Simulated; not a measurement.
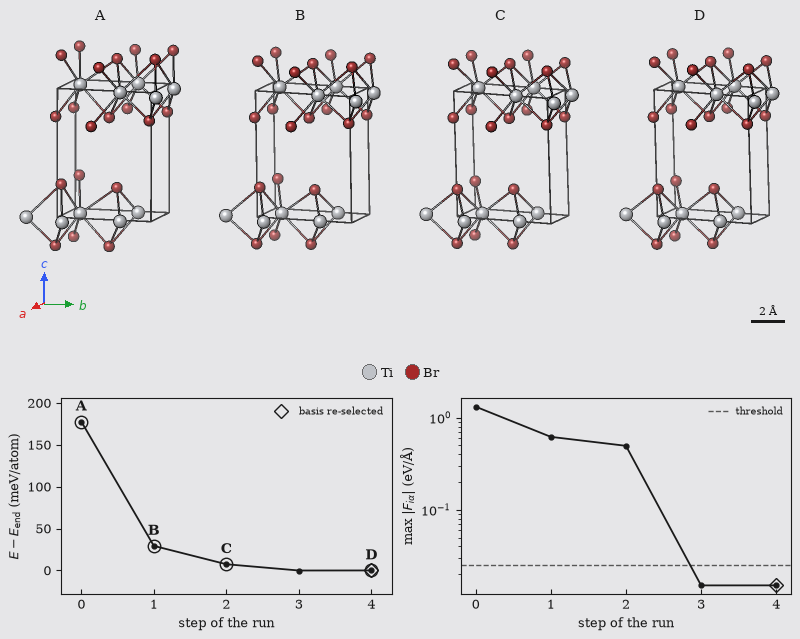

Frames of a relaxation of crystalline TiBr2 (a generated structure, set up in P1) (coarse preliminary run), marked on the history of the run. A ball-and-stick model of the cell of the calculation, seen slightly off an axis.

The calculation used DFT PBE, scalar-relativistic, plane waves, PAW.

The input:
```yaml
crystal:
  lattice:
    - [3.5182921294, -0.0025501738, -0.0071248493]
    - [-0.0044170305, 6.0015904039, 0.0223583726]
    - [-0.016263225, 0.0294652784, 7.9473644825]
  atoms:
    - { symbol: Ti, position: [0.5261726327, 0.1524787837, 0.0020766108] }
    - { symbol: Ti, position: [1.0085153669, 0.6707121804, -0.0086322879] }
    - { symbol: Br, position: [0.9399918921, -0.0313324875, 0.7769281081] }
    - { symbol: Br, position: [0.5788494614, 0.4713242953, 0.7608126179] }
    - { symbol: Br, position: [0.4819311501, 0.5353484465, 0.2122724026] }
    - { symbol: Br, position: [-0.0354605033, 1.0348021149, 0.2565425484] }
basis:
  ecutwfc: 420
kpoints:
  mp_grid: { grid: [4, 2, 2] }
hamiltonian:
  xc: pbe
scf:
  occupations: { method: gaussian, width: 0.1 }
  lower_state_search: "off"
output:
  forces: true
  stress: true
  eigenvalues: true
relax:
  adjacent_minimum: "off"
  f_tol: 0.025
  max_steps: 60
  cell: { stress_tol: 0.25 }
```

Run as
```bash
dft run input.yaml --threads 1 --pin off --max-ram 2560MiB --backend cpu --events-out ev --progress --plain --runs-dir out
```

Question: Describe the path.

Answer: The atom that moves furthest relative to the cell is Br6 (0.35 Å along [1 −1 −2]). By element the largest moves are Br 0.35 Å, Ti 0.13 Å. The drawn cell changes as follows: a 3.518 → 3.477 Å (−1.2 %), b 6.002 → 6.017 Å (+0.2 %), c 7.947 → 7.830 Å (−1.5 %), α 89.6° → 92.6°, β 90.2° → 89.2°; the volume changes by −2.5 %. Some distances before and after: Ti2–Br6 3.052 → 2.622 Å, Ti2–Br4 2.981 → 2.623 Å, Ti1–Br3 2.944 → 2.621 Å, Ti1–Br6 2.916 → 2.622 Å. Bond angles that change, for instance: Br3–Ti1–Br6 95.1° → 80.1°, Ti1–Br6–Ti2 69.8° → 82.9°, Ti1–Br6–Ti2 72.0° → 83.1°. The space group stays P1 (No. 1). Over 3 accepted moves (4 points after the start) the energy falls by 178 meV per atom. Largest force component: 1.3 eV/Å at the start, 0.015 eV/Å at the end. The pressure goes from −2.43 to −0.05 GPa. The SCF was repeated once at an unchanged geometry on a basis and grid sized afresh for the cell, which shifted the energy by 0.1 meV per atom at most. From step 0 to 1: Br3 moves most (0.19 Å), volume −2.3 %, energy −148 meV per atom. From step 1 to 2: Br6 moves most (0.19 Å), volume −2.3 %, energy −21.9 meV per atom. From step 2 to 4: Ti and Br atoms move most (0.04 Å), volume +2.2 %, energy −7.4 meV per atom.

```json
{"step": "0", "E − E(0), meV/atom": "0.00", "largest force component, eV/Å": "1.3194", "pressure, GPa": "-2.43", "volume, Å³/atom": "27.968", "note": ""}
{"step": "1", "E − E(0), meV/atom": "-148.49", "largest force component, eV/Å": "0.6203", "pressure, GPa": "-0.49", "volume, Å³/atom": "27.330", "note": ""}
{"step": "2", "E − E(0), meV/atom": "-170.43", "largest force component, eV/Å": "0.4958", "pressure, GPa": "1.17", "volume, Å³/atom": "26.693", "note": ""}
{"step": "3", "E − E(0), meV/atom": "-177.91", "largest force component, eV/Å": "0.0151", "pressure, GPa": "-0.05", "volume, Å³/atom": "27.271", "note": ""}
{"step": "4", "E − E(0), meV/atom": "-177.85", "largest force component, eV/Å": "0.0151", "pressure, GPa": "-0.05", "volume, Å³/atom": "27.271", "note": "same geometry, new basis"}
```

Limits of the set-up: layers or molecules are held without a dispersion correction, so their spacing is unreliable.

Time and hardware: the PBE cell relaxation behind this (6 atoms in its input) took 26 s of wall time on one thread of Arm Neoverse V2, with a peak memory of 0.37 GiB. The host was shared, and the program was a development build.
